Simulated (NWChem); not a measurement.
**Run report: GaH₂O₂F, energy and gradient calculation (part 1 of 2)**

- system: GaH₂O₂F, SMILES [OH][Ga]([OH])[F]
- method: MP2/6-31G**, RHF (NWChem 7.3.0)

The geometry comes from this level: PBE0-D4/def2-TZVP.

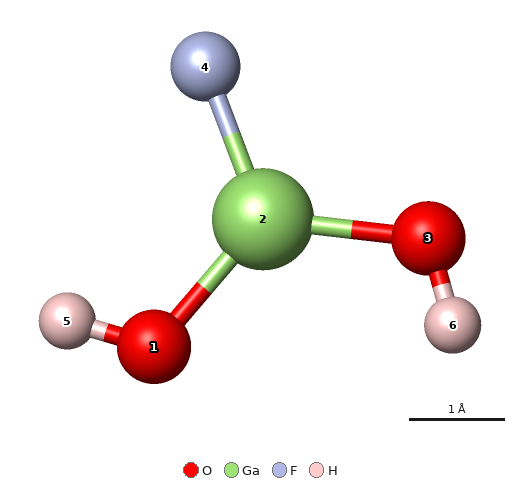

Fig. 1: The structure as given in the input (ball-and-stick view, seen at a tilt; atoms are numbered from 1 in the order of the input). Sticks mark near contacts. Bond lengths as drawn: F–Ga 1.74 Å, Ga–O 1.76 to 1.77 Å and H–O 0.96 Å.

The input
```
start fgah2o2
title "FGaH2O2"
memory stack 880 mb heap 220 mb global 1100 mb
charge 0

geometry units angstroms noautosym nocenter noautoz
   O    -0.297200    1.351000   -0.574800
   Ga   -0.068200   -0.342400   -0.117600
   O     0.794400   -0.842300    1.335300
   F    -0.722600   -1.588800   -1.144800
   H    -0.788800    1.459000   -1.392800
   H     1.124200   -0.100400    1.848500
end

basis "ao basis" spherical bse
   * library 6-31G**
end

scf
   thresh 1e-08
   maxiter 80
end

mp2
   freeze core 12
   tight
end

task mp2 gradient
```

Command:
```bash
nwchem fgah2o2.nw > fgah2o2.out
```

Log
```
Northwest Computational Chemistry Package (NWChem) 7.3.0
             --------------------------------------------------------

           Job information
           ---------------

    nwchem branch   = 7.3.0
    use scalapack   = T
    input           = fgah2o2.nw
    prefix          = fgah2o2.
    data base       = ./fgah2o2.db
    status          = startup
    nproc           =        1

           Memory information
           ------------------

    heap     =     28835836 doubles =      220.0 Mbytes
    stack    =    115343361 doubles =      880.0 Mbytes
    global   =    144179200 doubles =     1100.0 Mbytes (distinct from heap & stack)
    total    =    288358397 doubles =     2200.0 Mbytes
    verify   = yes
    hardfail = no

           Directory information
           ---------------------

  0 permanent = .
  0 scratch   = .

                                NWChem Input Module
                                -------------------

                                      FGaH2O2
                                      -------

 Scaling coordinates for geometry "geometry" by  1.889725989
 (inverse scale =  0.529177249)

                             Geometry "geometry" -> ""
                             -------------------------

 Output coordinates in angstroms (scale by  1.889725989 to convert to a.u.)

  No.       Tag          Charge          X              Y              Z
 ---- ---------------- ---------- -------------- -------------- --------------
    1 O                    8.0000    -0.29720000     1.35100000    -0.57480000
    2 Ga                  31.0000    -0.06820000    -0.34240000    -0.11760000
    3 O                    8.0000     0.79440000    -0.84230000     1.33530000
    4 F                    9.0000    -0.72260000    -1.58880000    -1.14480000
    5 H                    1.0000    -0.78880000     1.45900000    -1.39280000
    6 H                    1.0000     1.12420000    -0.10040000     1.84850000

      Atomic Mass
      -----------

      O                 15.994910
      Ga                68.925700
      F                 18.998400
      H                  1.007825

 Effective nuclear repulsion energy (a.u.)     297.9143928874

            Nuclear Dipole moment (a.u.)
            ----------------------------
        X                 Y               Z
 ---------------- ---------------- ----------------
    -8.1345144904   -36.8220667779   -14.0011688220

            XYZ format geometry
            -------------------
     6
 geometry
 O                    -0.29720000     1.35100000    -0.57480000
 Ga                   -0.06820000    -0.34240000    -0.11760000
 O                     0.79440000    -0.84230000     1.33530000
 F                    -0.72260000    -1.58880000    -1.14480000
 H                    -0.78880000     1.45900000    -1.39280000
 H                     1.12420000    -0.10040000     1.84850000

 ==============================================================================
                                internuclear distances
 ------------------------------------------------------------------------------
       center one      |      center two      | atomic units |  angstroms
 ------------------------------------------------------------------------------
    2 Ga               |   1 O                |     3.34277  |     1.76892
    3 O                |   2 Ga               |     3.32983  |     1.76207
    4 F                |   2 Ga               |     3.29317  |     1.74267
    5 H                |   1 O                |     1.81498  |     0.96045
    6 H                |   3 O                |     1.81508  |     0.96050
 ------------------------------------------------------------------------------
                         number of included internuclear distances:          5
 ==============================================================================

 ==============================================================================
                                 internuclear angles
 ------------------------------------------------------------------------------
        center 1       |       center 2       |       center 3       |  degrees
 ------------------------------------------------------------------------------
    2 Ga               |   1 O                |   5 H                |   113.21
    1 O                |   2 Ga               |   3 O                |   123.24
    1 O                |   2 Ga               |   4 F                |   118.93
    3 O                |   2 Ga               |   4 F                |   117.84
    2 Ga               |   3 O                |   6 H                |   112.92
 ------------------------------------------------------------------------------
                            number of included internuclear angles:          5
 ==============================================================================

 Summary of "ao basis" -> "" (spherical)
 ------------------------------------------------------------------------------
       Tag                 Description            Shells   Functions and Types
 ---------------- ------------------------------  ------  ---------------------
 *                          6-31G**                   on all atoms

                      Basis "ao basis" -> "ao basis" (spherical)
                      -----
  [basis functions not shown]

 Summary of "ao basis" -> "ao basis" (spherical)
 ------------------------------------------------------------------------------
       Tag                 Description            Shells   Functions and Types
 ---------------- ------------------------------  ------  ---------------------
 O                          6-31G**                  6       14   3s2p1d
 Ga                         6-31G**                 12       32   5s4p3d
 F                          6-31G**                  6       14   3s2p1d
 H                          6-31G**                  3        5   2s1p

                                 NWChem SCF Module
                                 -----------------

                                      FGaH2O2

  ao basis        = "ao basis"
  functions       =    84
  atoms           =     6
  closed shells   =    29
  open shells     =     0
  charge          =   0.00
  wavefunction    = RHF
  input vectors   = atomic
  output vectors  = ./fgah2o2.movecs
  use symmetry    = F
  symmetry adapt  = F

 Summary of "ao basis" -> "ao basis" (spherical)
 ------------------------------------------------------------------------------
       Tag                 Description            Shells   Functions and Types
 ---------------- ------------------------------  ------  ---------------------
 O                          6-31G**                  6       14   3s2p1d
 Ga                         6-31G**                 12       32   5s4p3d
 F                          6-31G**                  6       14   3s2p1d
 H                          6-31G**                  3        5   2s1p

 Forming initial guess at       0.1s

      Superposition of Atomic Density Guess
      -------------------------------------

 Sum of atomic energies:       -2172.82289988

      Non-variational initial energy
      ------------------------------

 Total energy =   -2173.306756
 1-e energy   =   -3623.978056
 2-e energy   =    1152.756907
 HOMO         =      -0.479362
 LUMO         =      -0.080164

 Starting SCF solution at       1.0s

 ----------------------------------------------
         Quadratically convergent ROHF

 Convergence threshold     :          1.000E-08
 Maximum no. of iterations :           80
 Final Fock-matrix accuracy:          1.000E-10
 ----------------------------------------------

              iter       energy          gnorm     gmax       time
             ----- ------------------- --------- --------- --------
                 1    -2173.2780541637  1.50D+00  2.91D-01      2.9
                 2    -2173.3832008776  2.94D-01  6.11D-02      6.9
                 3    -2173.3903619690  2.40D-02  7.02D-03     12.2
                 4    -2173.3904253114  1.66D-04  3.02D-05     20.8
                 5    -2173.3904253140  1.15D-08  1.66D-09     33.2
                 6    -2173.3904253140  4.22D-10  9.29D-11     37.4

       Final RHF  results
       ------------------

         Total SCF energy =  -2173.390425314023
      One-electron energy =  -3626.322065045219
      Two-electron energy =   1155.017246843832
 Nuclear repulsion energy =    297.914392887365

        Time for solution =     36.4s

             Final eigenvalues
             -----------------

              1
    1 -378.8749
    2  -48.2494
    3  -42.5829
    4  -42.5784
    5  -42.5778
    6  -26.2500
    7  -20.5743
    8  -20.5722
    9   -6.4688
   10   -4.5664
   11   -4.5600
   12   -4.5594
   13   -1.5275
   14   -1.3460
   15   -1.3400
   16   -1.2543
   17   -1.2537
   18   -1.2475
   19   -1.2311
   20   -1.2279
   21   -0.7021
   22   -0.6708
   23   -0.6337
   24   -0.6066
   25   -0.6027
   26   -0.5436
   27   -0.5219
   28   -0.5178
   29   -0.5019
   30    0.0660
   31    0.0920
   32    0.1374
   33    0.1552
   34    0.2515
   35    0.2816
   36    0.2939
   37    0.3087
   38    0.4202
   39    0.4607

                       ROHF Final Molecular Orbital Analysis
                       -------------------------------------

 Vector   14  Occ=2.000000D+00  E=-1.346021D+00
              MO Center=  8.7D-02,  2.8D-01,  1.1D-01, r^2= 2.4D+00
   Bfn.  Coefficient  Atom+Function         Bfn.  Coefficient  Atom+Function
  ----- ------------  ---------------      ----- ------------  ---------------
     6      0.330110  1 O  s                  2      0.319083  1 O  s
    52      0.279999  3 O  s                 48      0.274446  3 O  s
    33     -0.183432  2 Ga d -1              35     -0.166707  2 Ga d  1

 Vector   15  Occ=2.000000D+00  E=-1.339989D+00
              MO Center=  2.3D-01,  4.4D-02,  3.6D-01, r^2= 2.3D+00
   Bfn.  Coefficient  Atom+Function         Bfn.  Coefficient  Atom+Function
  ----- ------------  ---------------      ----- ------------  ---------------
    52      0.320512  3 O  s                 48      0.315562  3 O  s
     2     -0.273218  1 O  s                  6     -0.274562  1 O  s
    34      0.213632  2 Ga d  0              36      0.200062  2 Ga d  2
    35     -0.161593  2 Ga d  1

 Vector   16  Occ=2.000000D+00  E=-1.254327D+00
              MO Center= -6.9D-02, -3.4D-01, -1.2D-01, r^2= 2.3D-01
   Bfn.  Coefficient  Atom+Function         Bfn.  Coefficient  Atom+Function
  ----- ------------  ---------------      ----- ------------  ---------------
    32      0.541967  2 Ga d -2              33     -0.337727  2 Ga d -1
    37      0.294625  2 Ga d -2              34     -0.287981  2 Ga d  0
    36      0.196563  2 Ga d  2              38     -0.183598  2 Ga d -1
    35     -0.166136  2 Ga d  1              39     -0.156611  2 Ga d  0

 Vector   17  Occ=2.000000D+00  E=-1.253728D+00
              MO Center= -6.7D-02, -3.4D-01, -1.2D-01, r^2= 2.3D-01
   Bfn.  Coefficient  Atom+Function         Bfn.  Coefficient  Atom+Function
  ----- ------------  ---------------      ----- ------------  ---------------
    34      0.493701  2 Ga d  0              32      0.337369  2 Ga d -2
    35      0.306070  2 Ga d  1              36     -0.266893  2 Ga d  2
    39      0.268220  2 Ga d  0              33     -0.185857  2 Ga d -1
    37      0.183276  2 Ga d -2              40      0.166283  2 Ga d  1

 Vector   18  Occ=2.000000D+00  E=-1.247463D+00
              MO Center= -9.2D-02, -3.7D-01, -1.6D-01, r^2= 3.9D-01
   Bfn.  Coefficient  Atom+Function         Bfn.  Coefficient  Atom+Function
  ----- ------------  ---------------      ----- ------------  ---------------
    35      0.431031  2 Ga d  1              36      0.415746  2 Ga d  2
    33     -0.348194  2 Ga d -1              32     -0.240515  2 Ga d -2
    40      0.234872  2 Ga d  1              41      0.226380  2 Ga d  2
    38     -0.188629  2 Ga d -1

 Vector   19  Occ=2.000000D+00  E=-1.231117D+00
              MO Center= -3.4D-02, -1.7D-01, -6.9D-02, r^2= 9.4D-01
   Bfn.  Coefficient  Atom+Function         Bfn.  Coefficient  Atom+Function
  ----- ------------  ---------------      ----- ------------  ---------------
    33      0.491674  2 Ga d -1              32      0.278050  2 Ga d -2
    35      0.268271  2 Ga d  1              38      0.265647  2 Ga d -1
    36      0.259725  2 Ga d  2               6      0.165610  1 O  s
     2      0.160682  1 O  s                 37      0.150187  2 Ga d -2

 Vector   20  Occ=2.000000D+00  E=-1.227950D+00
              MO Center=  2.4D-02, -2.5D-01,  3.2D-02, r^2= 1.1D+00
   Bfn.  Coefficient  Atom+Function         Bfn.  Coefficient  Atom+Function
  ----- ------------  ---------------      ----- ------------  ---------------
    34      0.424947  2 Ga d  0              36      0.373536  2 Ga d  2
    35     -0.344489  2 Ga d  1              39      0.229239  2 Ga d  0
    41      0.201493  2 Ga d  2              40     -0.185858  2 Ga d  1
    52     -0.186184  3 O  s                 48     -0.180898  3 O  s

 Vector   21  Occ=2.000000D+00  E=-7.021468D-01
              MO Center=  7.0D-02, -2.0D-01,  1.1D-01, r^2= 3.4D+00
   Bfn.  Coefficient  Atom+Function         Bfn.  Coefficient  Atom+Function
  ----- ------------  ---------------      ----- ------------  ---------------
    24      0.371442  2 Ga s                 51      0.257026  3 O  pz
     5     -0.213048  1 O  pz                20     -0.187205  2 Ga s
    65     -0.160721  4 F  pz                80      0.161139  6 H  s
    49      0.158372  3 O  px                55      0.157064  3 O  pz
    64     -0.156675  4 F  py                 4      0.154856  1 O  py
```

Run time: the NWChem run behind this (6 atoms in its input) took 81 s of wall time on one thread of AMD EPYC 7R43 (Zen 3). The host was shared with other jobs.
